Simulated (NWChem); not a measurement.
## NMR shielding calculation of AsF3

The run: NMR shielding calculation of AsF3 (arsenic trifluoride). Method and program: wB97X/jorge-DZP, RKS (NWChem 7.3.0).

The geometry comes from this level: PBE0-D4/def2-TZVP.

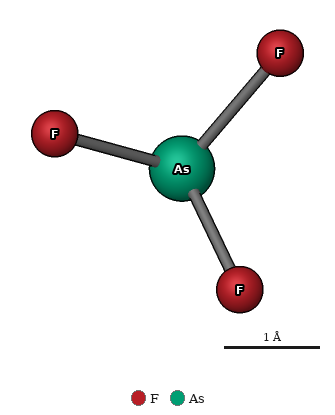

Figure 1. The structure (ball-and-stick view, seen on its broad side).

### Input
```
start asf3
title "arsenic trifluoride"
memory stack 880 mb heap 220 mb global 1100 mb
geometry units angstrom noautosym nocenter noautoz
  load format xyz asf3.xyz
end
basis spherical bse
  * library jorge-DZP
end
dft
  xc wb97x
  mult 1
  grid fine
  convergence energy 1e-08
  maxiter 100
  mulliken
  print low
end
property
  shielding
end
task dft property
```

### File asf3.xyz
```
4
arsenic trifluoride
F     -0.445870     0.395590     1.362650
As    -0.461950    -0.457240    -0.125630
F      1.203970    -0.865930    -0.112740
F     -0.296160     0.927580    -1.124280
```

Launched with:
```bash
nwchem asf3.nw > asf3.out
```

### Output
```
Northwest Computational Chemistry Package (NWChem) 7.3.0
             --------------------------------------------------------

           Job information
           ---------------

    nwchem branch   = 7.3.0
    use scalapack   = T
    input           = asf3.nw
    prefix          = asf3.
    data base       = ./asf3.db
    status          = startup
    nproc           =        1

           Memory information
           ------------------

    heap     =     28835834 doubles =      220.0 Mbytes
    stack    =    115343359 doubles =      880.0 Mbytes
    global   =    144179200 doubles =     1100.0 Mbytes (distinct from heap & stack)
    total    =    288358393 doubles =     2200.0 Mbytes
    verify   = yes
    hardfail = no

           Directory information
           ---------------------

  0 permanent = .
  0 scratch   = .

                                NWChem Input Module
                                -------------------

                                arsenic trifluoride
                                -------------------

 Scaling coordinates for geometry "geometry" by  1.889725989
 (inverse scale =  0.529177249)

                             Geometry "geometry" -> ""
                             -------------------------

 Output coordinates in angstroms (scale by  1.889725989 to convert to a.u.)

  No.       Tag          Charge          X              Y              Z
 ---- ---------------- ---------- -------------- -------------- --------------
    1 F                    9.0000    -0.44587000     0.39559000     1.36265000
    2 As                  33.0000    -0.46195000    -0.45724000    -0.12563000
    3 F                    9.0000     1.20397000    -0.86593000    -0.11274000
    4 F                    9.0000    -0.29616000     0.92758000    -1.12428000

      Atomic Mass
      -----------

      F                 18.998400
      As                74.921600

 Effective nuclear repulsion energy (a.u.)     325.3400332720

            Nuclear Dipole moment (a.u.)
            ----------------------------
        X                 Y               Z
 ---------------- ---------------- ----------------
   -20.9511841655   -20.7373994644    -5.6977506227

            XYZ format geometry
            -------------------
     4
 geometry
 F                    -0.44587000     0.39559000     1.36265000
 As                   -0.46195000    -0.45724000    -0.12563000
 F                     1.20397000    -0.86593000    -0.11274000
 F                    -0.29616000     0.92758000    -1.12428000

 ==============================================================================
                                internuclear distances
 ------------------------------------------------------------------------------
       center one      |      center two      | atomic units |  angstroms
 ------------------------------------------------------------------------------
    2 As               |   1 F                |     3.24161  |     1.71539
    3 F                |   2 As               |     3.24157  |     1.71537
    4 F                |   2 As               |     3.24159  |     1.71538
 ------------------------------------------------------------------------------
                         number of included internuclear distances:          3
 ==============================================================================

 ==============================================================================
                                 internuclear angles
 ------------------------------------------------------------------------------
        center 1       |       center 2       |       center 3       |  degrees
 ------------------------------------------------------------------------------
    1 F                |   2 As               |   3 F                |    95.90
    1 F                |   2 As               |   4 F                |    95.90
    3 F                |   2 As               |   4 F                |    95.90
 ------------------------------------------------------------------------------
                            number of included internuclear angles:          3
 ==============================================================================

 Summary of "ao basis" -> "" (spherical)
 ------------------------------------------------------------------------------
       Tag                 Description            Shells   Functions and Types
 ---------------- ------------------------------  ------  ---------------------
 *                         jorge-DZP                  on all atoms

                              NWChem Property Module
                              ----------------------

                                arsenic trifluoride

  itol2e modified to match energy
  convergence criterion.

                                 NWChem DFT Module
                                 -----------------

                                arsenic trifluoride

                      Basis "ao basis" -> "ao basis" (spherical)
                      -----
  [basis functions not shown]

 Summary of "ao basis" -> "ao basis" (spherical)
 ------------------------------------------------------------------------------
       Tag                 Description            Shells   Functions and Types
 ---------------- ------------------------------  ------  ---------------------
 F                         jorge-DZP                 7       15   4s2p1d
 As                        jorge-DZP                17       43   8s6p2d1f

  int_init: cando_txs set to always be  F
  Caching 1-el integrals
   Time after variat. SCF:      1.0

     ---------------------------------------------
      Total Density - Mulliken Population Analysis
     ---------------------------------------------

    Atom       Charge   Shell Charges
 -----------   ------   -------------------------------------------------------
    1 F    9     9.69   0.96  1.02  0.89  1.08  4.20  1.53  0.00
    2 As  33    30.93   0.36  0.71  0.89  1.03  0.98  2.02  0.84  0.98  2.42  2.55  1.25  5.78  0.57  0.53  8.28  1.74  0.00
    3 F    9     9.69   0.96  1.02  0.89  1.08  4.20  1.53  0.00
    4 F    9     9.69   0.96  1.02  0.89  1.08  4.20  1.53  0.00
   Time prior to 1st pass:      1.0

           Memory utilization after 1st SCF pass:
           Heap Space remaining (MW):        0.00                  88
          Stack Space remaining (MW):      115.34           115342740

   convergence    iter        energy       DeltaE   RMS-Dens  Diis-err    time
 ---------------- ----- ----------------- --------- --------- ---------  ------
 d= 0,ls=0.0,diis     1  -2535.2920870352 -2.86D+03  1.67D-02  1.03D+01     5.4
 d= 0,ls=0.0,diis     2  -2535.3272567668 -3.52D-02  1.03D-02  1.31D+00     9.9
 d= 0,ls=0.0,diis     3  -2535.3732580191 -4.60D-02  4.19D-03  7.77D-01    15.2
 d= 0,ls=0.0,diis     4  -2535.4295210101 -5.63D-02  2.11D-04  2.18D-03    20.4
 d= 0,ls=0.0,diis     5  -2535.4296134635 -9.25D-05  7.54D-05  9.98D-05    25.6
  Resetting Diis
 d= 0,ls=0.0,diis     6  -2535.4296196244 -6.16D-06  4.51D-05  5.64D-06    30.8
 d= 0,ls=0.0,diis     7  -2535.4296208918 -1.27D-06  1.09D-05  2.43D-07    36.0
 d= 0,ls=0.0,diis     8  -2535.4296209887 -9.70D-08  4.83D-06  4.39D-08    41.3
 d= 0,ls=0.0,diis     9  -2535.4296210039 -1.52D-08  2.20D-06  2.22D-08    46.5
 d= 0,ls=0.0,diis    10  -2535.4296210075 -3.64D-09  4.96D-07  1.49D-09    51.8

         Total DFT energy =    -2535.429621007524
      One electron energy =    -4178.832391985606
           Coulomb energy =     1432.663519740589
    Exchange-Corr. energy =     -114.600782034491
 Nuclear repulsion energy =      325.340033271983

 Numeric. integr. density =       60.000000019993

     Total iterative time =     50.8s

     ---------------------------------------------
      Total Density - Mulliken Population Analysis
     ---------------------------------------------

    Atom       Charge   Shell Charges
 -----------   ------   -------------------------------------------------------
    1 F    9     9.52   0.96  1.02  0.88  1.11  3.99  1.56  0.00
    2 As  33    31.45   0.36  0.71  0.89  1.01  1.00  2.01  1.10  0.71  2.43  2.53  1.28  5.75  1.02  0.63  8.24  1.80  0.00
    3 F    9     9.52   0.96  1.02  0.88  1.11  3.99  1.56  0.00
    4 F    9     9.52   0.96  1.02  0.88  1.11  3.99  1.56  0.00

     -------------------------------------------
      Total Density - Lowdin Population Analysis
     -------------------------------------------

    Atom       Charge   Shell Charges
 -----------   ------   -------------------------------------------------------
    1 F    9     9.48   1.00  0.98  0.87  1.02  3.82  1.79  0.00
    2 As  33    31.56   0.40  0.83  0.78  1.02  1.01  1.86  0.88  0.82  2.42  2.54  1.61  5.14  1.20  0.99  7.94  2.11  0.00
    3 F    9     9.48   1.00  0.98  0.87  1.02  3.82  1.79  0.00
    4 F    9     9.48   1.00  0.98  0.87  1.02  3.82  1.79  0.00

          -----------------------------------------
          Chemical Shielding Tensors (GIAO, in ppm)
          -----------------------------------------

  int_init: cando_txs set to always be  F
                                NWChem CPHF Module
                                ------------------

  int_init: cando_txs set to always be  F
  scftype          =     RHF
  nclosed          =       30
  nopen            =        0
  variables        =     1740
  # of vectors     =        3
  tolerance        = 0.10D-03
  level shift      = 0.00D+00
  max iterations   =       50
  max subspace     =       30

 SCF residual:    1.4228252655259703E-005

Iterative solution of linear equations
  No. of variables     1740
  No. of equations        3
  Maximum subspace       30
        Iterations       50
       Convergence  1.0D-04
        Start time     86.0

   iter   nsub   residual    time
   ----  ------  --------  ---------
     1      3    1.14D+00      93.1
     2      6    1.09D-01     100.3
     3      9    1.25D-02     107.5
     4     12    1.36D-03     114.6
     5     15    2.51D-04     121.7
     6     18    2.92D-05     128.9

 Wrote CPHF data to ./asf3.shieldcphf

  int_init: cando_txs set to always be  F
 Calc. par tensor-> nonrel
      Atom:    1  F
        Diamagnetic
    469.5549     -0.5790     -0.5098
     -0.5790    474.8098      9.5580
     -0.5098      9.5580    487.6065

        Paramagnetic
   -332.3100    -30.1148     73.6557
    -30.1148   -222.9447     86.6748
     73.6557     86.6748   -202.1923

        Total Shielding Tensor
    137.2449    -30.6938     73.1459
    -30.6938    251.8651     96.2328
     73.1459     96.2328    285.4141

           isotropic =     224.8414
          anisotropy =     221.5740

          Principal Components and Axis System
                 1           2           3
              372.5574    223.2635     78.7032

      1         0.1693     -0.5888      0.7903
      2         0.5878      0.7040      0.3986
      3         0.7911     -0.3971     -0.4653

      Atom:    2  As
        Diamagnetic
   2865.6993     -1.7640     -0.4845
     -1.7640   2865.7355     -0.4798
     -0.4845     -0.4798   2867.3494

        Paramagnetic
  -1785.5856    206.8479     56.8242
    206.8479  -1789.8329     56.2499
     56.8242     56.2499  -1979.1033

        Total Shielding Tensor
   1080.1137    205.0839     56.3397
    205.0839   1075.9026     55.7702
     56.3397     55.7702    888.2461

           isotropic =    1014.7541
          anisotropy =     425.5050

          Principal Components and Axis System
                 1           2           3
             1298.4241    872.9262    872.9121

      1         0.6978     -0.3468     -0.6267
      2         0.6907      0.0940      0.7170
      3         0.1898      0.9332     -0.3051

      Atom:    3  F
        Diamagnetic
    490.8274     -6.3952     -0.1080
     -6.3952    471.2677     -0.0934
     -0.1080     -0.0934    469.8774

        Paramagnetic
   -119.1328     -5.2194      6.5611
     -5.2194   -385.6396    -30.0505
      6.5611    -30.0505   -252.6603

        Total Shielding Tensor
    371.6945    -11.6146      6.4531
    -11.6146     85.6281    -30.1439
      6.4531    -30.1439    217.2171

           isotropic =     224.8466
          anisotropy =     221.5576

          Principal Components and Axis System
                 1           2           3
              372.5516    223.2766     78.7115

      1         0.9977     -0.0588      0.0341
      2        -0.0457     -0.2088      0.9769
      3         0.0503      0.9762      0.2110

      Atom:    4  F
        Diamagnetic
    469.6542      0.9017     -1.0499
      0.9017    484.0840    -11.1159
     -1.0499    -11.1159    478.2339

        Paramagnetic
   -312.7599     14.1419    -86.0397
     14.1419   -155.1737    -62.3825
    -86.0397    -62.3825   -289.5049

        Total Shielding Tensor
    156.8943     15.0435    -87.0896
     15.0435    328.9103    -73.4984
    -87.0896    -73.4984    188.7289

           isotropic =     224.8445
          anisotropy =     221.5645

          Principal Components and Axis System
                 1           2           3
              372.5542    223.2735     78.7059

      1         0.2444     -0.6476      0.7217
      2         0.8549      0.4952      0.1548
      3        -0.4576      0.5791      0.6747

 Task  times  cpu:      129.4s     wall:      129.4s
 Total times  cpu:      129.4s     wall:      129.4s
```

### Summary

- outcome: converged
- total energy: −2535.429621 hartree
- isotropic shielding, F: 224.8 ppm
- isotropic shielding, As: 1014.8 ppm
- hardware: 1 thread of Intel Xeon @ 2.50GHz (Skylake/Cascade Lake), 64 GiB of memory available, shared host
- wall time: 2.2 min
- peak memory: 0.11 GiB
